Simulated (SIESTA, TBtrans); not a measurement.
# Green-function transport: 21 atomic layers of ZnSe(001), Se-terminated, between Au(100) leads (relaxed at zero bias, lead layers held)

Which level of theory is enough for the transmission of 21 atomic layers of ZnSe(001), Se-terminated, between Au(100) leads (relaxed at zero bias, lead layers held)? The current runs along the third cell vector; the first and last atoms are layers of the leads.

Calculated with SIESTA 5.4.2 and TBtrans 5.4.2; PBE, numerical atomic orbitals (DZP), PseudoDojo norm-conserving files converted to PSML; other levels are named step by step, in the first sound run; inputs show where later runs differ.

**1. The structure**

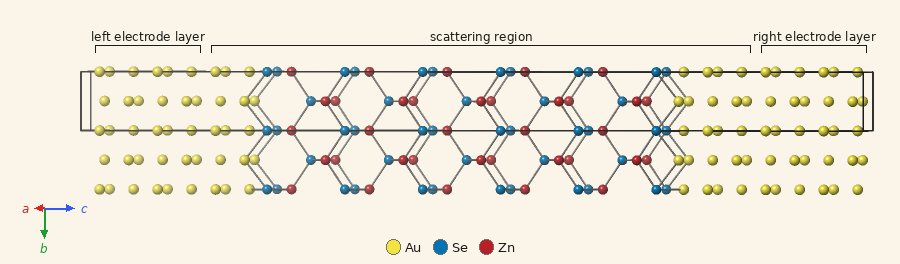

The cell as given, from the side, with the c axis across the page (gold yellow, selenium blue, zinc red). 1×2×1 cells are drawn. Some periodic images of atoms are drawn too.

The cell holds 47 atoms: 26 Au, 11 Se and 10 Zn. Its edges and angles: a = 4.170 Å, b = 4.170 Å, c = 56.251 Å, α = 90.0°, β = 90.0°, γ = 90.0°. Regions: left electrode layer, 8 atoms (8 Au); scattering region, 31 atoms (10 Au, 11 Se and 10 Zn); right electrode layer, 8 atoms (8 Au). The structure's axis is c.

**2. Relaxing the channel**

Contact distances set the coupling to the leads, so they are relaxed before any transport step; the lead layers are held so that they stay copies of the electrode cell.

RELAX.fdf

```
SystemLabel RELAX
NumberOfAtoms 47
NumberOfSpecies 3
%block ChemicalSpeciesLabel
  1 79 Au
  2 34 Se
  3 30 Zn
%endblock ChemicalSpeciesLabel
LatticeConstant 1.0 Ang
%block LatticeVectors
  4.170000 0.000000 0.000000
  0.000000 4.170000 0.000000
  0.000000 0.000000 56.251032
%endblock LatticeVectors
AtomicCoordinatesFormat Ang
%block AtomicCoordinatesAndAtomicSpecies
  0.000000 0.000000 1.042500 1
  2.085000 2.085000 1.042500 1
  2.085000 0.000000 3.127500 1
  0.000000 2.085000 3.127500 1
  0.000000 0.000000 5.212500 1
  2.085000 2.085000 5.212500 1
  2.085000 0.000000 7.297500 1
  0.000000 2.085000 7.297500 1
  0.000000 0.000000 9.382500 1
  2.085000 2.085000 9.382500 1
  2.085000 0.000000 11.467500 1
  0.000000 2.085000 11.467500 1
  0.000000 0.000000 13.086875 2
  2.085000 0.000000 14.486489 3
  2.085000 2.085000 15.886103 2
  0.000000 2.085000 17.285717 3
  0.000000 0.000000 18.685331 2
  2.085000 0.000000 20.084946 3
  2.085000 2.085000 21.484560 2
  0.000000 2.085000 22.884174 3
  0.000000 0.000000 24.283788 2
  2.085000 0.000000 25.683402 3
  2.085000 2.085000 27.083016 2
  0.000000 2.085000 28.482630 3
  0.000000 0.000000 29.882244 2
  2.085000 0.000000 31.281859 3
  2.085000 2.085000 32.681473 2
  0.000000 2.085000 34.081087 3
  0.000000 0.000000 35.480701 2
  2.085000 0.000000 36.880315 3
  2.085000 2.085000 38.279929 2
  0.000000 2.085000 39.679543 3
  0.000000 0.000000 41.079157 2
  2.085000 0.000000 42.698532 1
  0.000000 2.085000 42.698532 1
  0.000000 0.000000 44.783532 1
  2.085000 2.085000 44.783532 1
  2.085000 0.000000 46.868532 1
  0.000000 2.085000 46.868532 1
  0.000000 0.000000 48.953532 1
  2.085000 2.085000 48.953532 1
  2.085000 0.000000 51.038532 1
  0.000000 2.085000 51.038532 1
  0.000000 0.000000 53.123532 1
  2.085000 2.085000 53.123532 1
  2.085000 0.000000 55.208532 1
  0.000000 2.085000 55.208532 1
%endblock AtomicCoordinatesAndAtomicSpecies
XC.Functional GGA
XC.Authors PBE
PAO.BasisSize DZP
PAO.EnergyShift 0.01 Ry
PAO.SplitNorm 0.15
Mesh.Cutoff 200 Ry
ElectronicTemperature 1200 K
Spin non-polarized
MaxSCFIterations 100
SCF.MustConverge false
SCF.DM.Tolerance 0.001
SCF.H.Tolerance 0.01 eV
SCF.Mixer.Method Pulay
SCF.Mixer.Weight 0.1
SCF.Mixer.History 8
WriteMullikenPop 1
%block kgrid.MonkhorstPack
  3 0 0 0.0
  0 3 0 0.0
  0 0 1 0.0
%endblock kgrid.MonkhorstPack
MD.TypeOfRun Broyden
MD.Steps 14
MD.MaxForceTol 0.1 eV/Ang
MD.MaxDispl 0.15 Ang
Geometry.Must.Converge false
WriteForces true
WriteMDXmol true
%block Geometry.Constraints
  atom [1 -- 8]
  atom [40 -- 47]
%endblock Geometry.Constraints
```

Launch:

```bash
$ OMP_NUM_THREADS=1 mpirun -n 4 siesta RELAX.fdf > relax.out
```

Output:

```text
[set-up: chosen lines alone; mixer, timer, moment and ruler lines and repeats of a warning are left out throughout]
                           *  WELCOME TO SIESTA  *
reinit: Reading from file RELAX.fdf
reinit: System Label: RELAX
Semicore shell(s) with  8 electrons included in the valence for Au
Semicore shell(s) with 10 electrons included in the valence for Se
Semicore shell(s) with  8 electrons included in the valence for Zn
%block PAO.Basis                 # Define Basis set
# WARNING: This information might be incomplete!
Au                    5                    # Species label, number of l-shells
 n=5   0   1                         # n, l, Nzeta
   2.437
   1.000
 n=6   0   2                         # n, l, Nzeta
   6.130      4.444
   1.000      1.000
 n=5   1   1                         # n, l, Nzeta
   2.867
   1.000
 n=6   1   1                         # n, l, Nzeta
   6.130
   1.000
 n=5   2   2                         # n, l, Nzeta
   4.668      3.122
   1.000      1.000
Se                    4                    # Species label, number of l-shells
 n=4   0   2                         # n, l, Nzeta
   4.566      3.195
   1.000      1.000
 n=4   1   2                         # n, l, Nzeta
   5.831      4.139
   1.000      1.000
 n=3   2   1                         # n, l, Nzeta
   2.360
   1.000
 n=4   2   1                         # n, l, Nzeta
   5.831
   1.000
Zn                    5                    # Species label, number of l-shells
 n=3   0   1                         # n, l, Nzeta
   2.063
   1.000
 n=4   0   2                         # n, l, Nzeta
   5.524      3.917
   1.000      1.000
 n=3   1   1                         # n, l, Nzeta
   2.281
   1.000
 n=4   1   1                         # n, l, Nzeta
   5.524
   1.000
 n=3   2   2                         # n, l, Nzeta
   3.525      2.132
   1.000      1.000
%endblock PAO.Basis
siesta: System type = bulk
initatomlists: Number of atoms, orbitals, and projectors:     47   882  1028
redata: Spin configuration                          = none
redata: Mesh Cutoff                                 =   200.0000 Ry
redata: Max. number of SCF Iter                     =      100
Total number of electrons:   870.000000
siesta: k-grid: Number of k-points = 5
  [ 1 -- 8 ]
  [ 40 -- 47 ]
                        Begin Broyden opt. move =      0
Attempting to read DM from file... Failed...
InitMesh: MESH = 36 x 36 x 480 = 622080
InitMesh: Mesh cutoff (required, used) =   200.000   201.244 Ry
[...]
iscf     Eharris(eV)        E_KS(eV)     FreeEng(eV)     dDmax    Ef(eV) dHmax(eV)
   scf:    1  -196972.225951  -197607.026974  -197607.657374  1.789858  0.620452 89.126081
   scf:    2   121437.412427   -92816.258074   -92818.146819 14.784543  1.421419**********
   scf:    3  -199872.077766  -197017.489687  -197018.151238 14.497024 -0.041840155.798423
   scf:    4  -197451.037652  -197809.956883  -197810.479424  1.902045 -0.280094 73.982453
   scf:    5  -197769.319721  -197864.211756  -197864.643785  0.445258 -0.501467 36.012448
   scf:    6  -197500.528757  -197788.689899  -197789.175542  0.480616 -1.156416102.988832
   scf:    7  -197933.007735  -197945.818432  -197946.320616  0.259550 -1.277613 17.704517
   scf:    8  -197965.063383  -197957.599668  -197958.098996  0.194852 -1.587215  8.827956
   scf:    9  -197961.130046  -197960.070363  -197960.553856  0.090059 -1.774648  4.603138
   scf:   10  -197960.292245  -197960.337151  -197960.823757  0.033966 -1.748859  4.104659
   scf:   11  -197960.432556  -197960.534443  -197961.023334  0.032412 -1.771867  1.921833
   scf:   12  -197960.482117  -197960.540462  -197961.029938  0.016493 -1.740938  2.044410
[... 105 or more further cycles, with the geometry moves between them ...]
   scf:    5  -197947.855991  -197955.816280  -197956.300347  0.199785 -2.091631 20.459930
   scf:    6  -197960.116554  -197961.028348  -197961.520059  0.099712 -2.083679  4.091352
   scf:    7  -197961.450716  -197961.371718  -197961.865355  0.035573 -2.051750  1.996706
   scf:    8  -197961.403198  -197961.425524  -197961.918984  0.009207 -2.024985  1.165675
   scf:    9  -197961.442138  -197961.434762  -197961.928020  0.003393 -2.020522  0.864058
   scf:   10  -197961.445160  -197961.441604  -197961.934632  0.003381 -2.012697  0.725801
   scf:   11  -197961.446238  -197961.446836  -197961.939871  0.003242 -2.000676  0.211842
   scf:   12  -197961.447498  -197961.447531  -197961.940702  0.001658 -2.002355  0.056121
   scf:   13  -197961.447536  -197961.447549  -197961.940746  0.000234 -2.002411  0.026501
   scf:   14  -197961.447582  -197961.447566  -197961.940752  0.000166 -2.002542  0.018707
   scf:   15  -197961.447566  -197961.447569  -197961.940752  0.000176 -2.002535  0.015334
   scf:   16  -197961.447583  -197961.447578  -197961.940756  0.000100 -2.002548  0.001637
SCF Convergence by DM+H criterion
max |DM_out - DM_in|         :     0.0001000327
max |H_out - H_in|      (eV) :     0.0016366595
SCF cycle converged after 16 iterations
[...]
siesta: E_KS(eV) =          -197961.4476
[...]
Max    0.081616    constrained
[...]
outcoor: Relaxed atomic coordinates (Ang):
[...]
siesta: Final energy (eV):
siesta:  Band Struct. =  -31089.883003
siesta:       Kinetic =   78854.659087
siesta:       Hartree =  196152.516621
siesta:         Edftu =       0.000000
siesta:       Eso     =       0.000000
siesta:    Ext. field =       0.000000
siesta:         Exch. =  -30035.477616
siesta:         Corr. =   -1764.227089
siesta:     Bulk bias =       0.000000
siesta:   Exch.-corr. =  -31799.704706
siesta:  Ion-electron = -477026.441248
siesta:       Ion-ion =   35857.522667
siesta:       Ekinion =       0.000000
siesta: D3 dispersion =       0.000000
siesta:         Total = -197961.447578
siesta:         Fermi =      -2.002548
[...]
WARNING: BASIS_ENTHALPY and BASIS_HARRIS_ENTHALPY files are deprecated. They will be removed in future releases.
[...]
Job completed
Job completed
```

It took 10 min on 4 MPI ranks of Arm Neoverse V2, shared host; peak memory 1.1 GiB.

The steps of the relaxation:

| step | energy less that of the first step (eV) |
| --- | --- |
| 1 | 0.0000 |
| 2 | -0.2791 |
| 3 | -0.6478 |
| 4 | -0.6918 |
| 5 | -0.7618 |
| 6 | -0.7762 |
| 7 | -0.7872 |
| 8 | -0.8067 |

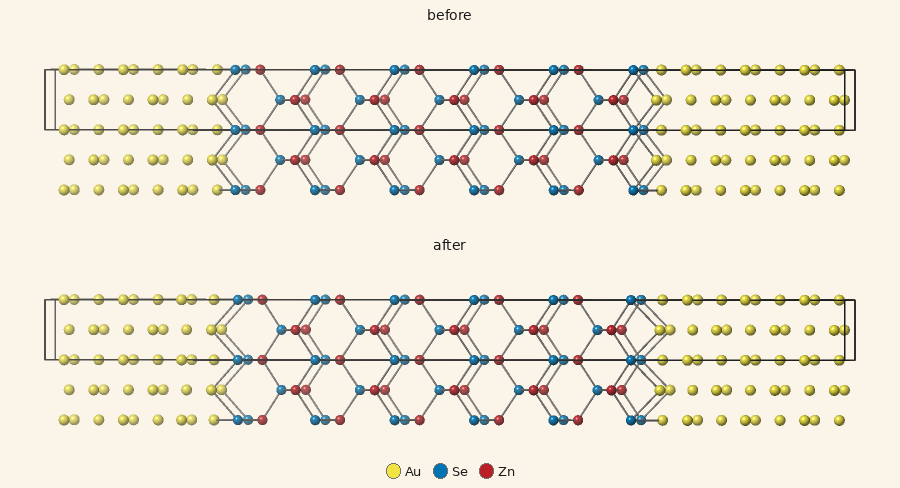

The structure before and after the relaxation, drawn at the same scale.

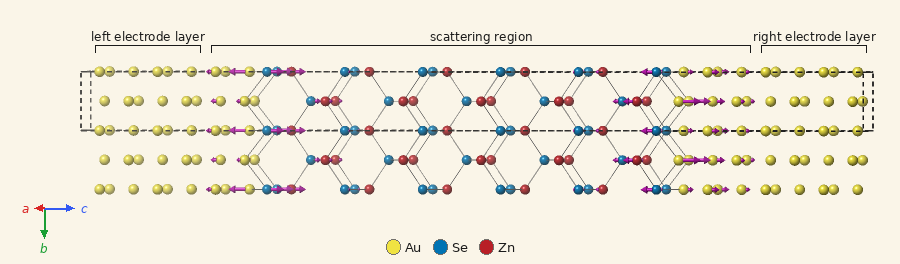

Displacements in the relaxation, exaggerated; the longest in the cell stands for 0.25 Å. 1×2×1 cells are drawn. Some periodic images of atoms are drawn too.

The atoms that moved most (Å):

| atom | dx | dy | dz | length |
| --- | --- | --- | --- | --- |
| Au35 | 0.000 | 0.000 | 0.250 | 0.250 |
| Au11 | 0.000 | 0.000 | -0.235 | 0.235 |
| Se13 | 0.000 | 0.000 | 0.180 | 0.180 |
| Se33 | 0.000 | 0.000 | -0.164 | 0.164 |
| Zn14 | 0.000 | 0.000 | 0.146 | 0.146 |
| Zn32 | 0.000 | 0.000 | -0.138 | 0.138 |
| Au37 | 0.000 | 0.000 | 0.115 | 0.115 |
| Au36 | 0.000 | 0.000 | 0.103 | 0.103 |

Numbers from this step:

| Item | Value |
| --- | --- |
| free energy | -197961.9408 eV |
| Fermi energy | -2.003 eV |
| orbitals | 882 |
| largest force component on a free atom | 0.08162 eV/Å |
| geometry steps | 9 |

The path lists 8 of the run's 9 geometries; the energy of the last one is missing from the table. From the first geometry to the last the energy changes by -0.821 eV.

**3. One principal layer of the lead**

This step: PBE, numerical atomic orbitals (DZP), PseudoDojo norm-conserving files converted to PSML; periodic bulk run (SIESTA 5.4.2).

System of this step: principal layer of the lead. The cell holds 8 atoms: 8 Au. Its edges and angles: a = 4.170 Å, b = 4.170 Å, c = 8.340 Å, α = 90.0°, β = 90.0°, γ = 90.0°. The structure's axis is c.

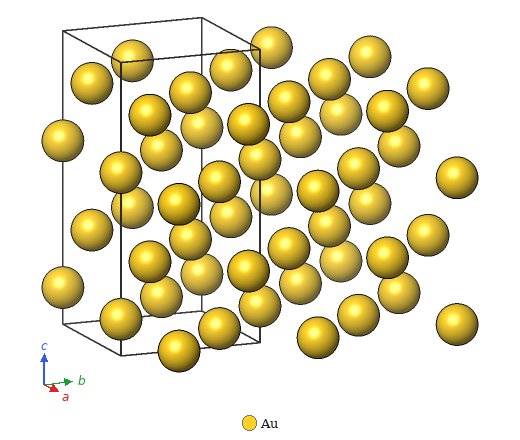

The cell of this step (gold yellow). 2×2×1 cells are drawn. Some periodic images of atoms are drawn too.

The half-infinite leads enter through self-energies, which come from the Hamiltonian of one bulk principal layer. This run also gives the lead's Fermi level, to which the junction is matched.

ELEC.fdf

```
SystemLabel ELEC
NumberOfAtoms 8
NumberOfSpecies 3
%block ChemicalSpeciesLabel
  1 79 Au
  2 34 Se
  3 30 Zn
%endblock ChemicalSpeciesLabel
LatticeConstant 1.0 Ang
%block LatticeVectors
  4.170000 0.000000 0.000000
  0.000000 4.170000 0.000000
  0.000000 0.000000 8.340000
%endblock LatticeVectors
AtomicCoordinatesFormat Ang
%block AtomicCoordinatesAndAtomicSpecies
  0.000000 0.000000 1.042500 1
  2.085000 2.085000 1.042500 1
  2.085000 0.000000 3.127500 1
  0.000000 2.085000 3.127500 1
  0.000000 0.000000 5.212500 1
  2.085000 2.085000 5.212500 1
  2.085000 0.000000 7.297500 1
  0.000000 2.085000 7.297500 1
%endblock AtomicCoordinatesAndAtomicSpecies
XC.Functional GGA
XC.Authors PBE
PAO.BasisSize DZP
PAO.EnergyShift 0.01 Ry
PAO.SplitNorm 0.15
Mesh.Cutoff 300 Ry
ElectronicTemperature 300 K
Spin non-polarized
MaxSCFIterations 200
SCF.MustConverge true
SCF.DM.Tolerance 0.0001
SCF.H.Tolerance 0.001 eV
SCF.Mixer.Method Pulay
SCF.Mixer.Weight 0.05
SCF.Mixer.History 10
WriteMullikenPop 1
%block kgrid.MonkhorstPack
  6 0 0 0.0
  0 6 0 0.0
  0 0 12 0.0
%endblock kgrid.MonkhorstPack
Diag.ParallelOverK true
TS.HS.Save true
TS.DE.Save true
```

Launch:

```bash
$ OMP_NUM_THREADS=1 mpirun -n 4 siesta ELEC.fdf > periodic.lead.out
```

Output:

```text
[set-up: chosen lines alone; mixer, timer, moment and ruler lines and repeats of a warning are left out throughout]
                           *  WELCOME TO SIESTA  *
reinit: Reading from file ELEC.fdf
reinit: System Label: ELEC
Semicore shell(s) with  8 electrons included in the valence for Au
Semicore shell(s) with 10 electrons included in the valence for Se
Semicore shell(s) with  8 electrons included in the valence for Zn
%block PAO.Basis                 # Define Basis set
# WARNING: This information might be incomplete!
Au                    5                    # Species label, number of l-shells
 n=5   0   1                         # n, l, Nzeta
   2.437
   1.000
 n=6   0   2                         # n, l, Nzeta
   6.130      4.444
   1.000      1.000
 n=5   1   1                         # n, l, Nzeta
   2.867
   1.000
 n=6   1   1                         # n, l, Nzeta
   6.130
   1.000
 n=5   2   2                         # n, l, Nzeta
   4.668      3.122
   1.000      1.000
Se                    4                    # Species label, number of l-shells
 n=4   0   2                         # n, l, Nzeta
   4.566      3.195
   1.000      1.000
 n=4   1   2                         # n, l, Nzeta
   5.831      4.139
   1.000      1.000
 n=3   2   1                         # n, l, Nzeta
   2.360
   1.000
 n=4   2   1                         # n, l, Nzeta
   5.831
   1.000
Zn                    5                    # Species label, number of l-shells
 n=3   0   1                         # n, l, Nzeta
   2.063
   1.000
 n=4   0   2                         # n, l, Nzeta
   5.524      3.917
   1.000      1.000
 n=3   1   1                         # n, l, Nzeta
   2.281
   1.000
 n=4   1   1                         # n, l, Nzeta
   5.524
   1.000
 n=3   2   2                         # n, l, Nzeta
   3.525      2.132
   1.000      1.000
%endblock PAO.Basis
siesta: System type = bulk
initatomlists: Number of atoms, orbitals, and projectors:      8   152   200
redata: Spin configuration                          = none
redata: Mesh Cutoff                                 =   300.0000 Ry
redata: Max. number of SCF Iter                     =      200
Total number of electrons:   152.000000
siesta: k-grid: Number of k-points = 240
Attempting to read DM from file... Failed...
InitMesh: MESH = 48 x 48 x 90 = 207360
InitMesh: Mesh cutoff (required, used) =   300.000   321.851 Ry
[...]
iscf     Eharris(eV)        E_KS(eV)     FreeEng(eV)     dDmax    Ef(eV) dHmax(eV)
   scf:    1   -32185.910798   -32225.055074   -32225.065596  1.796731  0.693016 11.990292
   scf:    2   -32236.641173   -32230.953244   -32230.963551  0.103014  0.419524 10.613905
   scf:    3   -32260.927681   -32251.847213   -32251.854933  0.662901 -1.443272  0.136670
   scf:    4   -32251.781225   -32251.820534   -32251.828362  0.018868 -1.514937  0.263518
   scf:    5   -32251.868657   -32251.850413   -32251.858054  0.016492 -1.559256  0.049754
   scf:    6   -32251.846700   -32251.849534   -32251.857133  0.007368 -1.545263  0.079564
   scf:    7   -32251.851424   -32251.850924   -32251.858540  0.005021 -1.556453  0.006072
mix: Pulay -- inversion failed, > SVD [rank/size] 4 / 6
   scf:    8   -32251.850933   -32251.850933   -32251.858547  0.000454 -1.555685  0.001430
   scf:    9   -32251.850932   -32251.850932   -32251.858547  0.000003 -1.555665  0.001424
   scf:   10   -32251.850932   -32251.850932   -32251.858547  0.000007 -1.555657  0.001343
   scf:   11   -32251.850932   -32251.850932   -32251.858547  0.000006 -1.555649  0.001265
   scf:   12   -32251.850932   -32251.850932   -32251.858548  0.000097 -1.555519  0.000104
SCF Convergence by DM+H criterion
max |DM_out - DM_in|         :     0.0000974670
max |H_out - H_in|      (eV) :     0.0001039715
SCF cycle converged after 12 iterations
[...]
siesta: E_KS(eV) =           -32251.8509
[...]
Max    0.027535    constrained
[...]
siesta: Final energy (eV):
siesta:  Band Struct. =   -5007.516818
siesta:       Kinetic =    9241.665178
siesta:       Hartree =    5919.500859
siesta:         Edftu =       0.000000
siesta:       Eso     =       0.000000
siesta:    Ext. field =       0.000000
siesta:         Exch. =   -5336.336898
siesta:         Corr. =    -329.981047
siesta:     Bulk bias =       0.000000
siesta:   Exch.-corr. =   -5666.317945
siesta:  Ion-electron =  -22022.385210
siesta:       Ion-ion =  -19724.313815
siesta:       Ekinion =       0.000000
siesta: D3 dispersion =       0.000000
siesta:         Total =  -32251.850932
siesta:         Fermi =      -1.555519
[...]
WARNING: BASIS_ENTHALPY and BASIS_HARRIS_ENTHALPY files are deprecated. They will be removed in future releases.
[...]
Mulliken Atomic Populations:
Atom #   charge [q] valence [e]  Species
     1     0.000000   19.000000  Au
     2     0.000000   19.000000  Au
     3    -0.000000   19.000000  Au
     4     0.000000   19.000000  Au
     5    -0.000000   19.000000  Au
     6     0.000000   19.000000  Au
     7    -0.000000   19.000000  Au
     8    -0.000000   19.000000  Au
--------------------
 Total    -0.000000
[...]
Job completed
Job completed
```

Elapsed: 18 s, on 4 MPI ranks; peak memory 0.79 GiB.

This step gave:

| Item | Value |
| --- | --- |
| free energy | -32251.8585 eV |
| Fermi energy | -1.556 eV |
| orbitals | 152 |
| largest coupling past the next principal layer | 0 eV |

SIESTA lists orbital radii in bohr. The longest on the lead's atoms, 6.13 bohr, is 3.24 Å, so two such orbitals overlap up to 6.49 Å; the nearest atoms of layers two apart are 10.63 Å apart. The projectors of the pseudopotentials let the Hamiltonian reach a little farther than the overlap.

The open system couples each principal layer to its neighbours alone. The stored Hamiltonian has no element past the next layer.

(Continued in part 2 of 3.)

[Logs are printed without paths, hosts, clocks, repeated set-up lines and the standing remarks that a program may print on its own settings, such as how far it seeks lower states.]

[Hosts, paths, dates, database ids (printed as entryN), source tags and the programs' standing remarks are cut or masked in the printed files.]

[The hand estimate by Mott's formula is printed only where it lies within 25 % of the full integral.]
